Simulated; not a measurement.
# Molecular dynamics of BH₂BrOF₂ (part 1 of 4)

System: BH₂BrOF₂.
Method: RKS B3LYP-D4/def2-SVP.

It belongs to a series of runs on one base structure; here: dynamics from the highest image of the converged band. Figures and captions count atoms from 1; the log counts them from 0 in places.

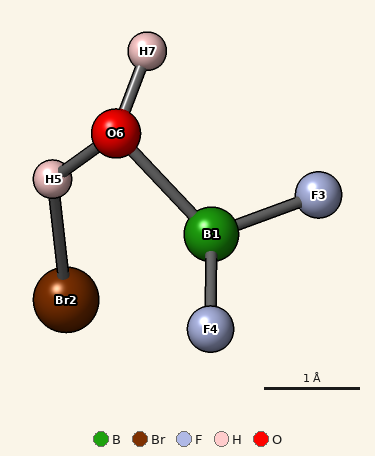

The starting structure (ball-and-stick view, seen at a tilt; atoms are numbered from 1 in the order of the input).

Input file
```yaml
crystal:
  periodic: [false, false, false]
  atoms:
    - { symbol: B, position_ang: [-0.344808, -0.400463, -0.439992] }
    - { symbol: Br, position_ang: [-1.173137, 1.128526, 1.298589] }
    - { symbol: F, position_ang: [-0.469375, 0.205231, -1.611666] }
    - { symbol: F, position_ang: [-0.94162, -1.548193, -0.199394] }
    - { symbol: H, position_ang: [0.408649, 0.485858, 1.039035] }
    - { symbol: O, position_ang: [0.967158, -0.21588, 0.22525] }
    - { symbol: H, position_ang: [1.553134, 0.345018, -0.311822] }
basis:
  gaussian: { orbitals: def2-SVP }
hamiltonian:
  xc: b3lyp
  dispersion: d4
md:
  timestep: 0.5
  n_steps: 200
  ensemble: nve
  temperature: 300.0
  initial_velocities: maxwell_boltzmann
  seed: 7961
```

Launched with:
```bash
dft run input.yaml --threads 2 --pin off --max-ram 3072MiB --backend cpu --events-out ev --progress --plain --runs-dir out
```

Output
```
Engine: dft, x86_64-unknown-linux-gnu
Functional definition: B3LYP
  parameter a0 = 0.2
  parameter ax = 0.72
  parameter ac = 0.81
  exchange = (1 - a0 - ax)*slater_x + ax*b88_x + a0*exact_x
  correlation = (1 - ac)*vwn_rpa_c + ac*lyp_c
1025 factors; integrals over basis functions are off by at most 2.4e-4 eV
mean field evaluation 1: about -78221.9545 eV, gradient 5.1e1 eV
mean field evaluation 2: about -78217.3456 eV, gradient 7.4e1 eV
mean field evaluation 4: about -78225.9846 eV, gradient 2.6e0 eV
mean field evaluation 8: about -78226.0399 eV, gradient 2.6e-1 eV
mean field evaluation 16: about -78226.0400 eV, gradient 2.4e-5 eV
mean field -78226.03995722 eV, -2874.7539449134 hartree, gradient 2.4e-5 eV, S^2 0.000000; 0 other end points of the search recorded, 0 dependent functions left out
the calculation of the forces begins
reference -78226.04016762 eV, -2874.7539526455 hartree; 34, 34 occupied and 64, 64 virtual orbitals, 1025 factors
md step     0: t =     0.00 fs  T =   300.0 K  F+E_penalty+E_count = -78226.25719435 eV  E_kin = 0.193890 eV  conserved = -78226.06330436 eV  (26 SCF iters)
these checks for a lower state are left out or cut short: starts, cluster_reference, orbital_swaps, neighbouring_geometries, increment
1025 factors; integrals over basis functions are off by at most 2.4e-4 eV
mean field -78226.03715433 eV, -2874.7538419094 hartree, gradient 2.6e-5 eV, S^2 0.000000; 0 other end points of the search recorded, 0 dependent functions left out
the calculation of the forces begins
reference -78226.03736459 eV, -2874.7538496360 hartree; 34, 34 occupied and 64, 64 virtual orbitals, 1025 factors
md step     1: t =     0.50 fs  T =   295.7 K  F+E_penalty+E_count = -78226.25441372 eV  E_kin = 0.191143 eV  conserved = -78226.06327070 eV  (30 SCF iters, 3 dispersion substeps)
[... from here on the SCF iterations and repeated set-up lines of each step are left out, up to the last step ...]
md step     2: t =     1.00 fs  T =   284.3 K  F+E_penalty+E_count = -78226.24690234 eV  E_kin = 0.183726 eV  conserved = -78226.06317646 eV  (29 SCF iters, 3 dispersion substeps)
md step     3: t =     1.50 fs  T =   267.8 K  F+E_penalty+E_count = -78226.23613374 eV  E_kin = 0.173077 eV  conserved = -78226.06305683 eV  (30 SCF iters, 3 dispersion substeps)
md step     4: t =     2.00 fs  T =   249.1 K  F+E_penalty+E_count = -78226.22397172 eV  E_kin = 0.161013 eV  conserved = -78226.06295861 eV  (30 SCF iters, 3 dispersion substeps)
md step     5: t =     2.50 fs  T =   230.6 K  F+E_penalty+E_count = -78226.21195742 eV  E_kin = 0.149044 eV  conserved = -78226.06291339 eV  (31 SCF iters, 3 dispersion substeps)
md step     6: t =     3.00 fs  T =   213.4 K  F+E_penalty+E_count = -78226.20083090 eV  E_kin = 0.137913 eV  conserved = -78226.06291839 eV  (30 SCF iters, 3 dispersion substeps)
md step     7: t =     3.50 fs  T =   197.5 K  F+E_penalty+E_count = -78226.19056620 eV  E_kin = 0.127624 eV  conserved = -78226.06294218 eV  (30 SCF iters, 3 dispersion substeps)
md step     8: t =     4.00 fs  T =   182.4 K  F+E_penalty+E_count = -78226.18085009 eV  E_kin = 0.117903 eV  conserved = -78226.06294677 eV  (30 SCF iters, 3 dispersion substeps)
md step     9: t =     4.50 fs  T =   168.3 K  F+E_penalty+E_count = -78226.17166017 eV  E_kin = 0.108749 eV  conserved = -78226.06291120 eV  (31 SCF iters, 3 dispersion substeps)
md step    10: t =     5.00 fs  T =   155.9 K  F+E_penalty+E_count = -78226.16358977 eV  E_kin = 0.100748 eV  conserved = -78226.06284150 eV  (30 SCF iters, 3 dispersion substeps)
md step    11: t =     5.50 fs  T =   147.0 K  F+E_penalty+E_count = -78226.15777749 eV  E_kin = 0.095018 eV  conserved = -78226.06275965 eV  (31 SCF iters, 3 dispersion substeps)
md step    12: t =     6.00 fs  T =   143.7 K  F+E_penalty+E_count = -78226.15555306 eV  E_kin = 0.092859 eV  conserved = -78226.06269412 eV  (30 SCF iters, 3 dispersion substeps)
md step    13: t =     6.50 fs  T =   147.5 K  F+E_penalty+E_count = -78226.15798934 eV  E_kin = 0.095322 eV  conserved = -78226.06266712 eV  (30 SCF iters, 3 dispersion substeps)
md step    14: t =     7.00 fs  T =   159.2 K  F+E_penalty+E_count = -78226.16555010 eV  E_kin = 0.102863 eV  conserved = -78226.06268719 eV  (30 SCF iters, 3 dispersion substeps)
md step    15: t =     7.50 fs  T =   178.2 K  F+E_penalty+E_count = -78226.17794668 eV  E_kin = 0.115199 eV  conserved = -78226.06274787 eV  (31 SCF iters, 3 dispersion substeps)
md step    16: t =     8.00 fs  T =   203.3 K  F+E_penalty+E_count = -78226.19424015 eV  E_kin = 0.131411 eV  conserved = -78226.06282877 eV  (31 SCF iters, 3 dispersion substeps)
md step    17: t =     8.50 fs  T =   232.5 K  F+E_penalty+E_count = -78226.21316592 eV  E_kin = 0.150264 eV  conserved = -78226.06290178 eV  (27 SCF iters, 3 dispersion substeps)
md step    18: t =     9.00 fs  T =   264.0 K  F+E_penalty+E_count = -78226.23358086 eV  E_kin = 0.170640 eV  conserved = -78226.06294049 eV  (29 SCF iters, 3 dispersion substeps)
md step    19: t =     9.50 fs  T =   297.0 K  F+E_penalty+E_count = -78226.25486371 eV  E_kin = 0.191928 eV  conserved = -78226.06293603 eV  (29 SCF iters, 3 dispersion substeps)
md step    20: t =    10.00 fs  T =   331.3 K  F+E_penalty+E_count = -78226.27704919 eV  E_kin = 0.214144 eV  conserved = -78226.06290476 eV  (30 SCF iters, 3 dispersion substeps)
md step    21: t =    10.50 fs  T =   367.8 K  F+E_penalty+E_count = -78226.30056869 eV  E_kin = 0.237685 eV  conserved = -78226.06288389 eV  (30 SCF iters, 3 dispersion substeps)
md step    22: t =    11.00 fs  T =   406.6 K  F+E_penalty+E_count = -78226.32568514 eV  E_kin = 0.262776 eV  conserved = -78226.06290870 eV  (30 SCF iters, 3 dispersion substeps)
md step    23: t =    11.50 fs  T =   447.1 K  F+E_penalty+E_count = -78226.35196485 eV  E_kin = 0.288978 eV  conserved = -78226.06298659 eV  (31 SCF iters, 3 dispersion substeps)
md step    24: t =    12.00 fs  T =   487.5 K  F+E_penalty+E_count = -78226.37817314 eV  E_kin = 0.315085 eV  conserved = -78226.06308831 eV  (31 SCF iters, 3 dispersion substeps)
md step    25: t =    12.50 fs  T =   525.4 K  F+E_penalty+E_count = -78226.40271881 eV  E_kin = 0.339553 eV  conserved = -78226.06316536 eV  (30 SCF iters, 3 dispersion substeps)
md step    26: t =    13.00 fs  T =   558.9 K  F+E_penalty+E_count = -78226.42439047 eV  E_kin = 0.361211 eV  conserved = -78226.06317950 eV  (31 SCF iters, 3 dispersion substeps)
md step    27: t =    13.50 fs  T =   587.7 K  F+E_penalty+E_count = -78226.44294726 eV  E_kin = 0.379825 eV  conserved = -78226.06312207 eV  (31 SCF iters, 3 dispersion substeps)
md step    28: t =    14.00 fs  T =   613.1 K  F+E_penalty+E_count = -78226.45926451 eV  E_kin = 0.396251 eV  conserved = -78226.06301377 eV  (30 SCF iters, 3 dispersion substeps)
md step    29: t =    14.50 fs  T =   637.7 K  F+E_penalty+E_count = -78226.47502002 eV  E_kin = 0.412127 eV  conserved = -78226.06289300 eV  (30 SCF iters, 3 dispersion substeps)
md step    30: t =    15.00 fs  T =   664.3 K  F+E_penalty+E_count = -78226.49210829 eV  E_kin = 0.429310 eV  conserved = -78226.06279838 eV  (31 SCF iters, 3 dispersion substeps)
md step    31: t =    15.50 fs  T =   695.1 K  F+E_penalty+E_count = -78226.51203140 eV  E_kin = 0.449273 eV  conserved = -78226.06275804 eV  (30 SCF iters, 3 dispersion substeps)
md step    32: t =    16.00 fs  T =   731.3 K  F+E_penalty+E_count = -78226.53545269 eV  E_kin = 0.472670 eV  conserved = -78226.06278316 eV  (31 SCF iters, 3 dispersion substeps)
md step    33: t =    16.50 fs  T =   772.3 K  F+E_penalty+E_count = -78226.56202401 eV  E_kin = 0.499159 eV  conserved = -78226.06286524 eV  (30 SCF iters, 3 dispersion substeps)
md step    34: t =    17.00 fs  T =   816.3 K  F+E_penalty+E_count = -78226.59052462 eV  E_kin = 0.527546 eV  conserved = -78226.06297850 eV  (30 SCF iters, 3 dispersion substeps)
md step    35: t =    17.50 fs  T =   860.6 K  F+E_penalty+E_count = -78226.61926828 eV  E_kin = 0.556180 eV  conserved = -78226.06308835 eV  (27 SCF iters, 3 dispersion substeps)
md step    36: t =    18.00 fs  T =   902.8 K  F+E_penalty+E_count = -78226.64664100 eV  E_kin = 0.583476 eV  conserved = -78226.06316471 eV  (30 SCF iters, 3 dispersion substeps)
md step    37: t =    18.50 fs  T =   941.3 K  F+E_penalty+E_count = -78226.67155160 eV  E_kin = 0.608354 eV  conserved = -78226.06319711 eV  (30 SCF iters, 3 dispersion substeps)
md step    38: t =    19.00 fs  T =   975.4 K  F+E_penalty+E_count = -78226.69357452 eV  E_kin = 0.630375 eV  conserved = -78226.06319937 eV  (30 SCF iters, 3 dispersion substeps)
md step    39: t =    19.50 fs  T =  1005.0 K  F+E_penalty+E_count = -78226.71272415 eV  E_kin = 0.649527 eV  conserved = -78226.06319692 eV  (30 SCF iters, 3 dispersion substeps)
md step    40: t =    20.00 fs  T =  1030.3 K  F+E_penalty+E_count = -78226.72906579 eV  E_kin = 0.665863 eV  conserved = -78226.06320248 eV  (31 SCF iters, 3 dispersion substeps)
md step    41: t =    20.50 fs  T =  1051.1 K  F+E_penalty+E_count = -78226.74252106 eV  E_kin = 0.679318 eV  conserved = -78226.06320322 eV  (30 SCF iters, 3 dispersion substeps)
md step    42: t =    21.00 fs  T =  1067.4 K  F+E_penalty+E_count = -78226.75305277 eV  E_kin = 0.689878 eV  conserved = -78226.06317474 eV  (30 SCF iters, 3 dispersion substeps)
md step    43: t =    21.50 fs  T =  1079.9 K  F+E_penalty+E_count = -78226.76103441 eV  E_kin = 0.697926 eV  conserved = -78226.06310884 eV  (30 SCF iters, 3 dispersion substeps)
md step    44: t =    22.00 fs  T =  1089.9 K  F+E_penalty+E_count = -78226.76740570 eV  E_kin = 0.704381 eV  conserved = -78226.06302494 eV  (30 SCF iters, 3 dispersion substeps)
md step    45: t =    22.50 fs  T =  1099.3 K  F+E_penalty+E_count = -78226.77341015 eV  E_kin = 0.710449 eV  conserved = -78226.06296075 eV  (30 SCF iters, 3 dispersion substeps)
md step    46: t =    23.00 fs  T =  1109.6 K  F+E_penalty+E_count = -78226.78005596 eV  E_kin = 0.717109 eV  conserved = -78226.06294728 eV  (30 SCF iters, 3 dispersion substeps)
md step    47: t =    23.50 fs  T =  1121.2 K  F+E_penalty+E_count = -78226.78764393 eV  E_kin = 0.724651 eV  conserved = -78226.06299286 eV  (30 SCF iters, 3 dispersion substeps)
md step    48: t =    24.00 fs  T =  1133.4 K  F+E_penalty+E_count = -78226.79561285 eV  E_kin = 0.732530 eV  conserved = -78226.06308286 eV  (30 SCF iters, 3 dispersion substeps)
md step    49: t =    24.50 fs  T =  1144.3 K  F+E_penalty+E_count = -78226.80273467 eV  E_kin = 0.739546 eV  conserved = -78226.06318826 eV  (30 SCF iters, 3 dispersion substeps)
md step    50: t =    25.00 fs  T =  1151.6 K  F+E_penalty+E_count = -78226.80753713 eV  E_kin = 0.744260 eV  conserved = -78226.06327705 eV  (31 SCF iters, 3 dispersion substeps)
md step    51: t =    25.50 fs  T =  1153.5 K  F+E_penalty+E_count = -78226.80879752 eV  E_kin = 0.745478 eV  conserved = -78226.06331973 eV  (30 SCF iters, 3 dispersion substeps)
md step    52: t =    26.00 fs  T =  1149.2 K  F+E_penalty+E_count = -78226.80600429 eV  E_kin = 0.742709 eV  conserved = -78226.06329534 eV  (30 SCF iters, 3 dispersion substeps)
md step    53: t =    26.50 fs  T =  1139.6 K  F+E_penalty+E_count = -78226.79969114 eV  E_kin = 0.736493 eV  conserved = -78226.06319805 eV  (26 SCF iters, 3 dispersion substeps)
md step    54: t =    27.00 fs  T =  1127.1 K  F+E_penalty+E_count = -78226.79151722 eV  E_kin = 0.728470 eV  conserved = -78226.06304709 eV  (31 SCF iters, 3 dispersion substeps)
md step    55: t =    27.50 fs  T =  1115.7 K  F+E_penalty+E_count = -78226.78394739 eV  E_kin = 0.721058 eV  conserved = -78226.06288925 eV  (31 SCF iters, 3 dispersion substeps)
md step    56: t =    28.00 fs  T =  1109.0 K  F+E_penalty+E_count = -78226.77951252 eV  E_kin = 0.716729 eV  conserved = -78226.06278348 eV  (30 SCF iters, 3 dispersion substeps)
md step    57: t =    28.50 fs  T =  1109.6 K  F+E_penalty+E_count = -78226.77989797 eV  E_kin = 0.717127 eV  conserved = -78226.06277053 eV  (30 SCF iters, 3 dispersion substeps)
md step    58: t =    29.00 fs  T =  1117.9 K  F+E_penalty+E_count = -78226.78531886 eV  E_kin = 0.722470 eV  conserved = -78226.06284898 eV  (30 SCF iters, 3 dispersion substeps)
md step    59: t =    29.50 fs  T =  1131.9 K  F+E_penalty+E_count = -78226.79453954 eV  E_kin = 0.731562 eV  conserved = -78226.06297754 eV  (30 SCF iters, 3 dispersion substeps)
md step    60: t =    30.00 fs  T =  1148.7 K  F+E_penalty+E_count = -78226.80549745 eV  E_kin = 0.742394 eV  conserved = -78226.06310303 eV  (32 SCF iters, 3 dispersion substeps)
md step    61: t =    30.50 fs  T =  1165.0 K  F+E_penalty+E_count = -78226.81612256 eV  E_kin = 0.752933 eV  conserved = -78226.06318927 eV  (32 SCF iters, 3 dispersion substeps)
md step    62: t =    31.00 fs  T =  1178.5 K  F+E_penalty+E_count = -78226.82491537 eV  E_kin = 0.761688 eV  conserved = -78226.06322731 eV  (31 SCF iters, 3 dispersion substeps)
md step    63: t =    31.50 fs  T =  1188.1 K  F+E_penalty+E_count = -78226.83111065 eV  E_kin = 0.767883 eV  conserved = -78226.06322783 eV  (32 SCF iters, 3 dispersion substeps)
md step    64: t =    32.00 fs  T =  1193.5 K  F+E_penalty+E_count = -78226.83453404 eV  E_kin = 0.771330 eV  conserved = -78226.06320452 eV  (32 SCF iters, 3 dispersion substeps)
md step    65: t =    32.50 fs  T =  1194.8 K  F+E_penalty+E_count = -78226.83538140 eV  E_kin = 0.772214 eV  conserved = -78226.06316716 eV  (32 SCF iters, 3 dispersion substeps)
md step    66: t =    33.00 fs  T =  1192.9 K  F+E_penalty+E_count = -78226.83407053 eV  E_kin = 0.770954 eV  conserved = -78226.06311634 eV  (32 SCF iters, 3 dispersion substeps)
md step    67: t =    33.50 fs  T =  1188.6 K  F+E_penalty+E_count = -78226.83121444 eV  E_kin = 0.768163 eV  conserved = -78226.06305150 eV  (32 SCF iters, 3 dispersion substeps)
md step    68: t =    34.00 fs  T =  1183.1 K  F+E_penalty+E_count = -78226.82764184 eV  E_kin = 0.764668 eV  conserved = -78226.06297388 eV  (32 SCF iters, 3 dispersion substeps)
md step    69: t =    34.50 fs  T =  1178.2 K  F+E_penalty+E_count = -78226.82439646 eV  E_kin = 0.761500 eV  conserved = -78226.06289623 eV  (32 SCF iters, 3 dispersion substeps)
md step    70: t =    35.00 fs  T =  1175.6 K  F+E_penalty+E_count = -78226.82262677 eV  E_kin = 0.759805 eV  conserved = -78226.06282183 eV  (29 SCF iters, 3 dispersion substeps)
md step    71: t =    35.50 fs  T =  1176.9 K  F+E_penalty+E_count = -78226.82343393 eV  E_kin = 0.760661 eV  conserved = -78226.06277265 eV  (31 SCF iters, 3 dispersion substeps)
md step    72: t =    36.00 fs  T =  1183.4 K  F+E_penalty+E_count = -78226.82758577 eV  E_kin = 0.764816 eV  conserved = -78226.06276974 eV  (32 SCF iters, 3 dispersion substeps)
md step    73: t =    36.50 fs  T =  1195.1 K  F+E_penalty+E_count = -78226.83519236 eV  E_kin = 0.772363 eV  conserved = -78226.06282926 eV  (31 SCF iters, 3 dispersion substeps)
md step    74: t =    37.00 fs  T =  1210.7 K  F+E_penalty+E_count = -78226.84543571 eV  E_kin = 0.782486 eV  conserved = -78226.06294992 eV  (32 SCF iters, 3 dispersion substeps)
md step    75: t =    37.50 fs  T =  1227.7 K  F+E_penalty+E_count = -78226.85657437 eV  E_kin = 0.793472 eV  conserved = -78226.06310252 eV  (32 SCF iters, 3 dispersion substeps)
md step    76: t =    38.00 fs  T =  1242.7 K  F+E_penalty+E_count = -78226.86639110 eV  E_kin = 0.803157 eV  conserved = -78226.06323402 eV  (31 SCF iters, 3 dispersion substeps)
md step    77: t =    38.50 fs  T =  1252.8 K  F+E_penalty+E_count = -78226.87299251 eV  E_kin = 0.809699 eV  conserved = -78226.06329333 eV  (32 SCF iters, 3 dispersion substeps)
md step    78: t =    39.00 fs  T =  1256.9 K  F+E_penalty+E_count = -78226.87557968 eV  E_kin = 0.812320 eV  conserved = -78226.06325931 eV  (31 SCF iters, 3 dispersion substeps)
md step    79: t =    39.50 fs  T =  1255.8 K  F+E_penalty+E_count = -78226.87478653 eV  E_kin = 0.811639 eV  conserved = -78226.06314773 eV  (31 SCF iters, 3 dispersion substeps)
md step    80: t =    40.00 fs  T =  1252.4 K  F+E_penalty+E_count = -78226.87244666 eV  E_kin = 0.809445 eV  conserved = -78226.06300120 eV  (32 SCF iters, 3 dispersion substeps)
md step    81: t =    40.50 fs  T =  1250.3 K  F+E_penalty+E_count = -78226.87093802 eV  E_kin = 0.808069 eV  conserved = -78226.06286928 eV  (33 SCF iters, 3 dispersion substeps)
md step    82: t =    41.00 fs  T =  1252.7 K  F+E_penalty+E_count = -78226.87240284 eV  E_kin = 0.809611 eV  conserved = -78226.06279167 eV  (33 SCF iters, 3 dispersion substeps)
md step    83: t =    41.50 fs  T =  1261.5 K  F+E_penalty+E_count = -78226.87810460 eV  E_kin = 0.815321 eV  conserved = -78226.06278311 eV  (32 SCF iters, 3 dispersion substeps)
md step    84: t =    42.00 fs  T =  1276.9 K  F+E_penalty+E_count = -78226.88811788 eV  E_kin = 0.825265 eV  conserved = -78226.06285318 eV  (33 SCF iters, 3 dispersion substeps)
md step    85: t =    42.50 fs  T =  1297.2 K  F+E_penalty+E_count = -78226.90132502 eV  E_kin = 0.838352 eV  conserved = -78226.06297291 eV  (32 SCF iters, 3 dispersion substeps)
md step    86: t =    43.00 fs  T =  1319.4 K  F+E_penalty+E_count = -78226.91581163 eV  E_kin = 0.852707 eV  conserved = -78226.06310428 eV  (32 SCF iters, 3 dispersion substeps)
md step    87: t =    43.50 fs  T =  1340.3 K  F+E_penalty+E_count = -78226.92946571 eV  E_kin = 0.866259 eV  conserved = -78226.06320659 eV  (32 SCF iters, 3 dispersion substeps)
md step    88: t =    44.00 fs  T =  1357.5 K  F+E_penalty+E_count = -78226.94061525 eV  E_kin = 0.877362 eV  conserved = -78226.06325285 eV  (33 SCF iters, 3 dispersion substeps)
md step    89: t =    44.50 fs  T =  1369.6 K  F+E_penalty+E_count = -78226.94844238 eV  E_kin = 0.885199 eV  conserved = -78226.06324344 eV  (30 SCF iters, 3 dispersion substeps)
md step    90: t =    45.00 fs  T =  1376.7 K  F+E_penalty+E_count = -78226.95298022 eV  E_kin = 0.889777 eV  conserved = -78226.06320312 eV  (32 SCF iters, 3 dispersion substeps)
md step    91: t =    45.50 fs  T =  1379.5 K  F+E_penalty+E_count = -78226.95473670 eV  E_kin = 0.891575 eV  conserved = -78226.06316140 eV  (33 SCF iters, 3 dispersion substeps)
md step    92: t =    46.00 fs  T =  1378.8 K  F+E_penalty+E_count = -78226.95425197 eV  E_kin = 0.891124 eV  conserved = -78226.06312805 eV  (33 SCF iters, 3 dispersion substeps)
md step    93: t =    46.50 fs  T =  1375.3 K  F+E_penalty+E_count = -78226.95194719 eV  E_kin = 0.888859 eV  conserved = -78226.06308839 eV  (33 SCF iters, 3 dispersion substeps)
md step    94: t =    47.00 fs  T =  1369.8 K  F+E_penalty+E_count = -78226.94833581 eV  E_kin = 0.885312 eV  conserved = -78226.06302395 eV  (33 SCF iters, 3 dispersion substeps)
md step    95: t =    47.50 fs  T =  1363.7 K  F+E_penalty+E_count = -78226.94430187 eV  E_kin = 0.881364 eV  conserved = -78226.06293755 eV  (32 SCF iters, 3 dispersion substeps)
md step    96: t =    48.00 fs  T =  1358.8 K  F+E_penalty+E_count = -78226.94107565 eV  E_kin = 0.878217 eV  conserved = -78226.06285846 eV  (33 SCF iters, 3 dispersion substeps)
md step    97: t =    48.50 fs  T =  1356.9 K  F+E_penalty+E_count = -78226.93981868 eV  E_kin = 0.876995 eV  conserved = -78226.06282409 eV  (33 SCF iters, 3 dispersion substeps)
md step    98: t =    49.00 fs  T =  1358.8 K  F+E_penalty+E_count = -78226.94107003 eV  E_kin = 0.878213 eV  conserved = -78226.06285656 eV  (33 SCF iters, 3 dispersion substeps)
md step    99: t =    49.50 fs  T =  1363.8 K  F+E_penalty+E_count = -78226.94439904 eV  E_kin = 0.881448 eV  conserved = -78226.06295064 eV  (33 SCF iters, 3 dispersion substeps)
md step   100: t =    50.00 fs  T =  1369.9 K  F+E_penalty+E_count = -78226.94844624 eV  E_kin = 0.885366 eV  conserved = -78226.06308069 eV  (33 SCF iters, 3 dispersion substeps)
md step   101: t =    50.50 fs  T =  1374.1 K  F+E_penalty+E_count = -78226.95129290 eV  E_kin = 0.888081 eV  conserved = -78226.06321143 eV  (35 SCF iters, 3 dispersion substeps)
```

The B3LYP-D4/def2-SVP dynamics run behind this (7 atoms in its input) took 5.9 min on 2 threads of Intel Xeon Platinum 8488C (Sapphire Rapids), with a peak memory of 0.22 GiB. The host was shared, so the time is rough. The program was a development build.
